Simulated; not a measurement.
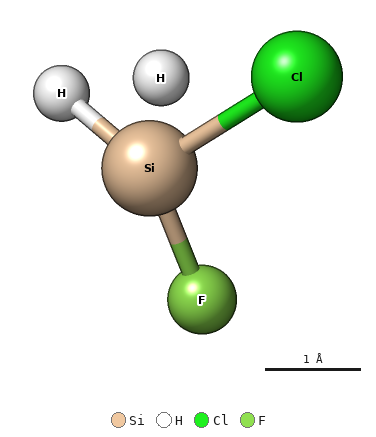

The input geometry (ball-and-stick view, seen at a tilt).

**Molecular dynamics, with input and output: SiH$_{2}$ClF (part 1 of 3)**

System: SiH$_{2}$ClF.
Method: RKS CAM-B3LYP-D4/def2-SVP.

It belongs to a series of runs on one base structure; here: dynamics from the highest image of the converged band.

## The input
```yaml
crystal:
  periodic: [false, false, false]
  atoms:
    - { symbol: Si, position_ang: [0.270847, -0.005081, -0.409799] }
    - { symbol: H, position_ang: [0.646202, 0.108369, 1.27174] }
    - { symbol: H, position_ang: [1.501924, -0.03298, 0.437443] }
    - { symbol: Cl, position_ang: [-0.906315, 1.679955, -0.404315] }
    - { symbol: F, position_ang: [-0.682658, -1.309564, -0.307571] }
basis:
  gaussian: { orbitals: def2-SVP }
hamiltonian:
  xc: cam_b3lyp
  dispersion: d4
md:
  timestep: 0.5
  n_steps: 200
  ensemble: nve
  temperature: 300.0
  initial_velocities: maxwell_boltzmann
  seed: 11471
```

Run on 1 thread of AMD EPYC (Zen 3), 32 GiB of memory available, shared host.

Launch command:
```bash
dft run input.yaml --threads 1 --pin off --max-ram 2048MiB --backend cpu --events-out ev --progress --plain --runs-dir out
```

## Log
```
Engine: dft, x86_64-unknown-linux-gnu
Functional definition: CAM-B3LYP
  parameter alpha = 0.19
  parameter beta = 0.46
  parameter omega = 0.33/bohr
  parameter ac = 0.81
  exchange = (1 - alpha - beta)*b88_x + beta*b88_x_sr(omega) + alpha*exact_x + beta*exact_x_lr(omega)
  correlation = (1 - ac)*vwn5_c + ac*lyp_c
594 factors; integrals over basis functions are off by at most 4.3e-4 eV
213 factors; integrals over basis functions are off by at most 1.1e-6 eV
mean field evaluation 1: about -23138.5163 eV, gradient 3.0e1 eV
mean field evaluation 2: about -23137.6245 eV, gradient 4.1e1 eV
mean field evaluation 4: about -23140.0695 eV, gradient 9.0e-1 eV
mean field evaluation 8: about -23140.0765 eV, gradient 9.8e-3 eV
mean field -23140.07645134 eV, -850.3821246797 hartree, gradient 5.8e-5 eV, S^2 0.000000; 0 other end points of the search recorded, 0 dependent functions left out
the calculation of the forces begins
reference -23140.07654802 eV, -850.3821282325 hartree; 21, 21 occupied and 39, 39 virtual orbitals, 594 factors
md step     0: t =     0.00 fs  T =   300.0 K  F+E_penalty+E_count = -23140.15624528 eV  E_kin = 0.116334 eV  conserved = -23140.03991128 eV  (26 SCF iters)
these checks for a lower state are left out or cut short: starts, cluster_reference, orbital_swaps, neighbouring_geometries, increment
594 factors; integrals over basis functions are off by at most 4.4e-4 eV
213 factors; integrals over basis functions are off by at most 1.1e-6 eV
mean field evaluation 16: about -23140.0679 eV, gradient 5.9e-1 eV
mean field -23140.07331418 eV, -850.3820093911 hartree, gradient 5.1e-5 eV, S^2 0.000000; 0 other end points of the search recorded, 0 dependent functions left out
the calculation of the forces begins
reference -23140.07341089 eV, -850.3820129452 hartree; 21, 21 occupied and 39, 39 virtual orbitals, 594 factors
md step     1: t =     0.50 fs  T =   291.9 K  F+E_penalty+E_count = -23140.15303835 eV  E_kin = 0.113196 eV  conserved = -23140.03984284 eV  (29 SCF iters)
[... from here on the SCF iterations and repeated set-up lines of each step are left out, up to the last step ...]
md step     2: t =     1.00 fs  T =   270.5 K  F+E_penalty+E_count = -23140.14461423 eV  E_kin = 0.104888 eV  conserved = -23140.03972639 eV  (29 SCF iters)
md step     3: t =     1.50 fs  T =   240.1 K  F+E_penalty+E_count = -23140.13269734 eV  E_kin = 0.093110 eV  conserved = -23140.03958760 eV  (28 SCF iters)
md step     4: t =     2.00 fs  T =   206.2 K  F+E_penalty+E_count = -23140.11940403 eV  E_kin = 0.079956 eV  conserved = -23140.03944795 eV  (27 SCF iters)
md step     5: t =     2.50 fs  T =   174.3 K  F+E_penalty+E_count = -23140.10689960 eV  E_kin = 0.067576 eV  conserved = -23140.03932372 eV  (26 SCF iters)
md step     6: t =     3.00 fs  T =   149.3 K  F+E_penalty+E_count = -23140.09713160 eV  E_kin = 0.057906 eV  conserved = -23140.03922608 eV  (26 SCF iters)
md step     7: t =     3.50 fs  T =   135.3 K  F+E_penalty+E_count = -23140.09164605 eV  E_kin = 0.052485 eV  conserved = -23140.03916086 eV  (26 SCF iters)
md step     8: t =     4.00 fs  T =   135.0 K  F+E_penalty+E_count = -23140.09148061 eV  E_kin = 0.052349 eV  conserved = -23140.03913122 eV  (26 SCF iters)
md step     9: t =     4.50 fs  T =   149.5 K  F+E_penalty+E_count = -23140.09711403 eV  E_kin = 0.057977 eV  conserved = -23140.03913694 eV  (26 SCF iters)
md step    10: t =     5.00 fs  T =   178.7 K  F+E_penalty+E_count = -23140.10846590 eV  E_kin = 0.069290 eV  conserved = -23140.03917545 eV  (27 SCF iters)
md step    11: t =     5.50 fs  T =   221.0 K  F+E_penalty+E_count = -23140.12493970 eV  E_kin = 0.085699 eV  conserved = -23140.03924105 eV  (27 SCF iters)
md step    12: t =     6.00 fs  T =   273.8 K  F+E_penalty+E_count = -23140.14551826 eV  E_kin = 0.106193 eV  conserved = -23140.03932530 eV  (28 SCF iters)
md step    13: t =     6.50 fs  T =   334.0 K  F+E_penalty+E_count = -23140.16892057 eV  E_kin = 0.129507 eV  conserved = -23140.03941346 eV  (29 SCF iters)
md step    14: t =     7.00 fs  T =   398.1 K  F+E_penalty+E_count = -23140.19384616 eV  E_kin = 0.154362 eV  conserved = -23140.03948417 eV  (28 SCF iters)
md step    15: t =     7.50 fs  T =   463.7 K  F+E_penalty+E_count = -23140.21931715 eV  E_kin = 0.179809 eV  conserved = -23140.03950861 eV  (29 SCF iters)
md step    16: t =     8.00 fs  T =   530.4 K  F+E_penalty+E_count = -23140.24512009 eV  E_kin = 0.205663 eV  conserved = -23140.03945699 eV  (28 SCF iters)
md step    17: t =     8.50 fs  T =   600.8 K  F+E_penalty+E_count = -23140.27228133 eV  E_kin = 0.232981 eV  conserved = -23140.03930032 eV  (29 SCF iters)
md step    18: t =     9.00 fs  T =   681.9 K  F+E_penalty+E_count = -23140.30347427 eV  E_kin = 0.264446 eV  conserved = -23140.03902826 eV  (27 SCF iters, 3 dispersion substeps)
md step    19: t =     9.50 fs  T =   785.2 K  F+E_penalty+E_count = -23140.34314614 eV  E_kin = 0.304484 eV  conserved = -23140.03866256 eV  (29 SCF iters, 3 dispersion substeps)
md step    20: t =    10.00 fs  T =   925.5 K  F+E_penalty+E_count = -23140.39715625 eV  E_kin = 0.358889 eV  conserved = -23140.03826754 eV  (29 SCF iters, 3 dispersion substeps)
md step    21: t =    10.50 fs  T =  1118.8 K  F+E_penalty+E_count = -23140.47180121 eV  E_kin = 0.433857 eV  conserved = -23140.03794428 eV  (28 SCF iters, 3 dispersion substeps)
md step    22: t =    11.00 fs  T =  1378.4 K  F+E_penalty+E_count = -23140.57233810 eV  E_kin = 0.534534 eV  conserved = -23140.03780450 eV  (28 SCF iters, 3 dispersion substeps)
md step    23: t =    11.50 fs  T =  1710.9 K  F+E_penalty+E_count = -23140.70139881 eV  E_kin = 0.663466 eV  conserved = -23140.03793319 eV  (28 SCF iters, 3 dispersion substeps)
md step    24: t =    12.00 fs  T =  2113.2 K  F+E_penalty+E_count = -23140.85783368 eV  E_kin = 0.819476 eV  conserved = -23140.03835787 eV  (28 SCF iters, 3 dispersion substeps)
md step    25: t =    12.50 fs  T =  2572.0 K  F+E_penalty+E_count = -23141.03640097 eV  E_kin = 0.997360 eV  conserved = -23140.03904104 eV  (27 SCF iters, 3 dispersion substeps)
md step    26: t =    13.00 fs  T =  3064.9 K  F+E_penalty+E_count = -23141.22838182 eV  E_kin = 1.188489 eV  conserved = -23140.03989293 eV  (27 SCF iters, 3 dispersion substeps)
md step    27: t =    13.50 fs  T =  3564.1 K  F+E_penalty+E_count = -23141.42289361 eV  E_kin = 1.382098 eV  conserved = -23140.04079587 eV  (27 SCF iters, 3 dispersion substeps)
md step    28: t =    14.00 fs  T =  4040.8 K  F+E_penalty+E_count = -23141.60854453 eV  E_kin = 1.566922 eV  conserved = -23140.04162217 eV  (27 SCF iters, 3 dispersion substeps)
md step    29: t =    14.50 fs  T =  4468.7 K  F+E_penalty+E_count = -23141.77513640 eV  E_kin = 1.732874 eV  conserved = -23140.04226263 eV  (27 SCF iters, 3 dispersion substeps)
md step    30: t =    15.00 fs  T =  4828.6 K  F+E_penalty+E_count = -23141.91510094 eV  E_kin = 1.872452 eV  conserved = -23140.04264890 eV  (27 SCF iters, 3 dispersion substeps)
md step    31: t =    15.50 fs  T =  5110.2 K  F+E_penalty+E_count = -23142.02438768 eV  E_kin = 1.981624 eV  conserved = -23140.04276325 eV  (27 SCF iters, 3 dispersion substeps)
md step    32: t =    16.00 fs  T =  5312.4 K  F+E_penalty+E_count = -23142.10266174 eV  E_kin = 2.060028 eV  conserved = -23140.04263372 eV  (27 SCF iters, 3 dispersion substeps)
md step    33: t =    16.50 fs  T =  5442.6 K  F+E_penalty+E_count = -23142.15286331 eV  E_kin = 2.110545 eV  conserved = -23140.04231818 eV  (27 SCF iters, 3 dispersion substeps)
md step    34: t =    17.00 fs  T =  5514.7 K  F+E_penalty+E_count = -23142.18038692 eV  E_kin = 2.138495 eV  conserved = -23140.04189146 eV  (26 SCF iters, 3 dispersion substeps)
md step    35: t =    17.50 fs  T =  5546.2 K  F+E_penalty+E_count = -23142.19213902 eV  E_kin = 2.150701 eV  conserved = -23140.04143772 eV  (26 SCF iters, 3 dispersion substeps)
md step    36: t =    18.00 fs  T =  5555.6 K  F+E_penalty+E_count = -23142.19537920 eV  E_kin = 2.154340 eV  conserved = -23140.04103904 eV  (26 SCF iters, 3 dispersion substeps)
md step    37: t =    18.50 fs  T =  5558.7 K  F+E_penalty+E_count = -23142.19631674 eV  E_kin = 2.155569 eV  conserved = -23140.04074743 eV  (24 SCF iters, 3 dispersion substeps)
md step    38: t =    19.00 fs  T =  5566.6 K  F+E_penalty+E_count = -23142.19920776 eV  E_kin = 2.158632 eV  conserved = -23140.04057544 eV  (24 SCF iters, 3 dispersion substeps)
md step    39: t =    19.50 fs  T =  5585.5 K  F+E_penalty+E_count = -23142.20644162 eV  E_kin = 2.165928 eV  conserved = -23140.04051390 eV  (23 SCF iters, 3 dispersion substeps)
md step    40: t =    20.00 fs  T =  5617.5 K  F+E_penalty+E_count = -23142.21887892 eV  E_kin = 2.178344 eV  conserved = -23140.04053522 eV  (24 SCF iters, 3 dispersion substeps)
md step    41: t =    20.50 fs  T =  5661.9 K  F+E_penalty+E_count = -23142.23616250 eV  E_kin = 2.195565 eV  conserved = -23140.04059771 eV  (24 SCF iters, 3 dispersion substeps)
md step    42: t =    21.00 fs  T =  5716.1 K  F+E_penalty+E_count = -23142.25725730 eV  E_kin = 2.216595 eV  conserved = -23140.04066257 eV  (24 SCF iters, 3 dispersion substeps)
md step    43: t =    21.50 fs  T =  5777.4 K  F+E_penalty+E_count = -23142.28105155 eV  E_kin = 2.240347 eV  conserved = -23140.04070461 eV  (29 SCF iters, 3 dispersion substeps)
md step    44: t =    22.00 fs  T =  5843.7 K  F+E_penalty+E_count = -23142.30677536 eV  E_kin = 2.266059 eV  conserved = -23140.04071643 eV  (29 SCF iters, 3 dispersion substeps)
md step    45: t =    22.50 fs  T =  5914.3 K  F+E_penalty+E_count = -23142.33415073 eV  E_kin = 2.293447 eV  conserved = -23140.04070352 eV  (28 SCF iters, 3 dispersion substeps)
md step    46: t =    23.00 fs  T =  5989.6 K  F+E_penalty+E_count = -23142.36331881 eV  E_kin = 2.322637 eV  conserved = -23140.04068164 eV  (28 SCF iters, 3 dispersion substeps)
md step    47: t =    23.50 fs  T =  6070.3 K  F+E_penalty+E_count = -23142.39461781 eV  E_kin = 2.353951 eV  conserved = -23140.04066660 eV  (28 SCF iters, 3 dispersion substeps)
md step    48: t =    24.00 fs  T =  6157.2 K  F+E_penalty+E_count = -23142.42830887 eV  E_kin = 2.387633 eV  conserved = -23140.04067614 eV  (28 SCF iters, 3 dispersion substeps)
md step    49: t =    24.50 fs  T =  6249.8 K  F+E_penalty+E_count = -23142.46428264 eV  E_kin = 2.423557 eV  conserved = -23140.04072609 eV  (28 SCF iters, 3 dispersion substeps)
md step    50: t =    25.00 fs  T =  6346.3 K  F+E_penalty+E_count = -23142.50180279 eV  E_kin = 2.460976 eV  conserved = -23140.04082716 eV  (28 SCF iters, 3 dispersion substeps)
md step    51: t =    25.50 fs  T =  6442.8 K  F+E_penalty+E_count = -23142.53939014 eV  E_kin = 2.498408 eV  conserved = -23140.04098238 eV  (28 SCF iters, 3 dispersion substeps)
md step    52: t =    26.00 fs  T =  6534.0 K  F+E_penalty+E_count = -23142.57494418 eV  E_kin = 2.533753 eV  conserved = -23140.04119133 eV  (29 SCF iters, 3 dispersion substeps)
md step    53: t =    26.50 fs  T =  6612.7 K  F+E_penalty+E_count = -23142.60574145 eV  E_kin = 2.564276 eV  conserved = -23140.04146545 eV  (29 SCF iters, 3 dispersion substeps)
md step    54: t =    27.00 fs  T =  6668.9 K  F+E_penalty+E_count = -23142.62787987 eV  E_kin = 2.586070 eV  conserved = -23140.04181002 eV  (29 SCF iters, 3 dispersion substeps)
md step    55: t =    27.50 fs  T =  6688.9 K  F+E_penalty+E_count = -23142.63604339 eV  E_kin = 2.593835 eV  conserved = -23140.04220791 eV  (30 SCF iters, 3 dispersion substeps)
md step    56: t =    28.00 fs  T =  6657.0 K  F+E_penalty+E_count = -23142.62406245 eV  E_kin = 2.581441 eV  conserved = -23140.04262125 eV  (24 SCF iters, 3 dispersion substeps)
md step    57: t =    28.50 fs  T =  6557.1 K  F+E_penalty+E_count = -23142.58569124 eV  E_kin = 2.542693 eV  conserved = -23140.04299825 eV  (29 SCF iters, 3 dispersion substeps)
md step    58: t =    29.00 fs  T =  6374.8 K  F+E_penalty+E_count = -23142.51529015 eV  E_kin = 2.472019 eV  conserved = -23140.04327132 eV  (29 SCF iters, 3 dispersion substeps)
md step    59: t =    29.50 fs  T =  6099.7 K  F+E_penalty+E_count = -23142.40868768 eV  E_kin = 2.365335 eV  conserved = -23140.04335318 eV  (29 SCF iters, 3 dispersion substeps)
md step    60: t =    30.00 fs  T =  5728.4 K  F+E_penalty+E_count = -23142.26449710 eV  E_kin = 2.221347 eV  conserved = -23140.04315029 eV  (29 SCF iters, 3 dispersion substeps)
md step    61: t =    30.50 fs  T =  5268.4 K  F+E_penalty+E_count = -23142.08559635 eV  E_kin = 2.042998 eV  conserved = -23140.04259877 eV  (29 SCF iters, 3 dispersion substeps)
md step    62: t =    31.00 fs  T =  4741.0 K  F+E_penalty+E_count = -23141.88015468 eV  E_kin = 1.838452 eV  conserved = -23140.04170289 eV  (29 SCF iters, 3 dispersion substeps)
md step    63: t =    31.50 fs  T =  4180.2 K  F+E_penalty+E_count = -23141.66157421 eV  E_kin = 1.621001 eV  conserved = -23140.04057345 eV  (29 SCF iters, 3 dispersion substeps)
md step    64: t =    32.00 fs  T =  3629.4 K  F+E_penalty+E_count = -23141.44684705 eV  E_kin = 1.407427 eV  conserved = -23140.03942053 eV  (29 SCF iters, 3 dispersion substeps)
md step    65: t =    32.50 fs  T =  3133.0 K  F+E_penalty+E_count = -23141.25341056 eV  E_kin = 1.214919 eV  conserved = -23140.03849197 eV  (24 SCF iters, 3 dispersion substeps)
md step    66: t =    33.00 fs  T =  2726.9 K  F+E_penalty+E_count = -23141.09541875 eV  E_kin = 1.057446 eV  conserved = -23140.03797267 eV  (24 SCF iters, 3 dispersion substeps)
md step    67: t =    33.50 fs  T =  2431.8 K  F+E_penalty+E_count = -23140.98090174 eV  E_kin = 0.942993 eV  conserved = -23140.03790834 eV  (25 SCF iters, 3 dispersion substeps)
md step    68: t =    34.00 fs  T =  2250.6 K  F+E_penalty+E_count = -23140.91094543 eV  E_kin = 0.872739 eV  conserved = -23140.03820669 eV  (26 SCF iters, 3 dispersion substeps)
md step    69: t =    34.50 fs  T =  2172.0 K  F+E_penalty+E_count = -23140.88096863 eV  E_kin = 0.842269 eV  conserved = -23140.03869994 eV  (25 SCF iters, 3 dispersion substeps)
md step    70: t =    35.00 fs  T =  2176.4 K  F+E_penalty+E_count = -23140.88320849 eV  E_kin = 0.843982 eV  conserved = -23140.03922698 eV  (26 SCF iters, 3 dispersion substeps)
md step    71: t =    35.50 fs  T =  2242.3 K  F+E_penalty+E_count = -23140.90920690 eV  E_kin = 0.869522 eV  conserved = -23140.03968487 eV  (25 SCF iters, 3 dispersion substeps)
md step    72: t =    36.00 fs  T =  2350.4 K  F+E_penalty+E_count = -23140.95148948 eV  E_kin = 0.911454 eV  conserved = -23140.04003534 eV  (25 SCF iters, 3 dispersion substeps)
md step    73: t =    36.50 fs  T =  2485.9 K  F+E_penalty+E_count = -23141.00426627 eV  E_kin = 0.963982 eV  conserved = -23140.04028461 eV  (26 SCF iters, 3 dispersion substeps)
md step    74: t =    37.00 fs  T =  2638.0 K  F+E_penalty+E_count = -23141.06341306 eV  E_kin = 1.022954 eV  conserved = -23140.04045937 eV  (26 SCF iters, 3 dispersion substeps)
md step    75: t =    37.50 fs  T =  2799.3 K  F+E_penalty+E_count = -23141.12610064 eV  E_kin = 1.085517 eV  conserved = -23140.04058316 eV  (26 SCF iters, 3 dispersion substeps)
md step    76: t =    38.00 fs  T =  2964.8 K  F+E_penalty+E_count = -23141.19037861 eV  E_kin = 1.149702 eV  conserved = -23140.04067686 eV  (28 SCF iters, 3 dispersion substeps)
md step    77: t =    38.50 fs  T =  3130.9 K  F+E_penalty+E_count = -23141.25483088 eV  E_kin = 1.214081 eV  conserved = -23140.04074964 eV  (28 SCF iters, 3 dispersion substeps)
md step    78: t =    39.00 fs  T =  3294.6 K  F+E_penalty+E_count = -23141.31837853 eV  E_kin = 1.277573 eV  conserved = -23140.04080533 eV  (28 SCF iters, 3 dispersion substeps)
md step    79: t =    39.50 fs  T =  3453.9 K  F+E_penalty+E_count = -23141.38019140 eV  E_kin = 1.339344 eV  conserved = -23140.04084692 eV  (28 SCF iters, 3 dispersion substeps)
md step    80: t =    40.00 fs  T =  3607.1 K  F+E_penalty+E_count = -23141.43964447 eV  E_kin = 1.398767 eV  conserved = -23140.04087758 eV  (29 SCF iters, 3 dispersion substeps)
md step    81: t =    40.50 fs  T =  3753.1 K  F+E_penalty+E_count = -23141.49626636 eV  E_kin = 1.455364 eV  conserved = -23140.04090219 eV  (28 SCF iters, 3 dispersion substeps)
md step    82: t =    41.00 fs  T =  3890.7 K  F+E_penalty+E_count = -23141.54966015 eV  E_kin = 1.508735 eV  conserved = -23140.04092506 eV  (28 SCF iters, 3 dispersion substeps)
md step    83: t =    41.50 fs  T =  4019.0 K  F+E_penalty+E_count = -23141.59942180 eV  E_kin = 1.558471 eV  conserved = -23140.04095041 eV  (29 SCF iters, 3 dispersion substeps)
md step    84: t =    42.00 fs  T =  4136.6 K  F+E_penalty+E_count = -23141.64507554 eV  E_kin = 1.604096 eV  conserved = -23140.04097982 eV  (29 SCF iters, 3 dispersion substeps)
md step    85: t =    42.50 fs  T =  4242.2 K  F+E_penalty+E_count = -23141.68605880 eV  E_kin = 1.645048 eV  conserved = -23140.04101093 eV  (28 SCF iters, 3 dispersion substeps)
md step    86: t =    43.00 fs  T =  4334.2 K  F+E_penalty+E_count = -23141.72176850 eV  E_kin = 1.680731 eV  conserved = -23140.04103727 eV  (28 SCF iters, 3 dispersion substeps)
md step    87: t =    43.50 fs  T =  4411.3 K  F+E_penalty+E_count = -23141.75167246 eV  E_kin = 1.710624 eV  conserved = -23140.04104816 eV  (28 SCF iters, 3 dispersion substeps)
md step    88: t =    44.00 fs  T =  4472.8 K  F+E_penalty+E_count = -23141.77549263 eV  E_kin = 1.734467 eV  conserved = -23140.04102590 eV  (26 SCF iters, 3 dispersion substeps)
```

The CAM-B3LYP-D4/def2-SVP dynamics run behind this (5 atoms in its input) took 5.2 min of wall time on one thread of AMD EPYC 7R43 (Zen 3). The machine was shared, and the program was a development build.
